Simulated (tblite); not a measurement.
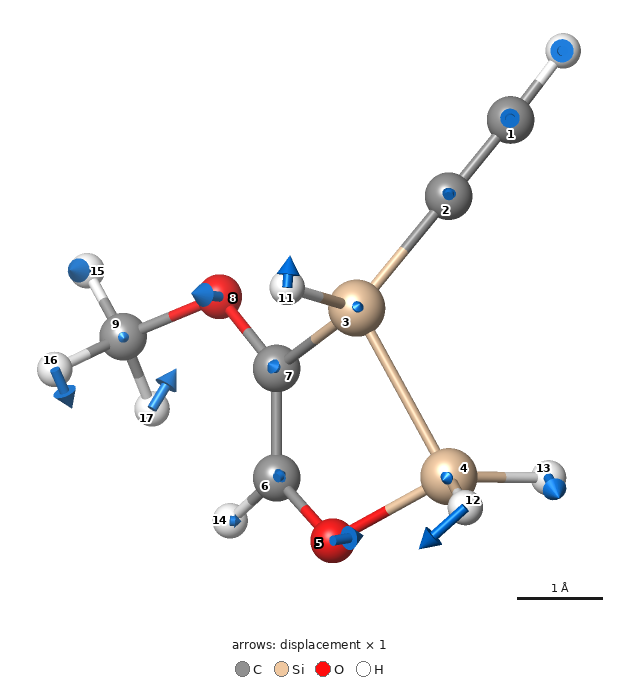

This is a relaxation of C5H8O2Si2. The starting structure is drawn; blue arrows show the displacements, at their true length. The two geometries are superimposed by the best rigid fit.

The picture is a ball-and-stick view, seen from a free direction.

These are results of tblite, GFN2-xTB geometry optimisation, gas phase, not measurements. 

> Which element moves most?

Hydrogen: up to 0.75 Å, against 0.54 Å for oxygen.

> Describe the change and its energy.

The energy falls by 88.7 kJ/mol in 95 geometry steps. The largest move after the best rigid fit is that of an H atom, 0.75 Å. Largest moves by element: H 0.75 Å, O 0.54 Å, C 0.27 Å, Si 0.13 Å. Among the contacts that change: O–Si 1.736 → 1.649 Å, C–Si 1.783 → 1.851 Å, C–Si 1.849 → 1.901 Å, C–O 1.414 → 1.367 Å. Among the angles between lasting bonds that change: Si–Si–H 111.1° → 122.2°, O–Si–H 114.0° → 104.8°, Si–Si–H 111.0° → 120.1°. Among other motions, torsion angles change about O–Si by about 35°, C–O by about 30°, C–O by about 30°. The run took 1.5 s on 1 thread of Arm Neoverse N1, with other jobs on the host.
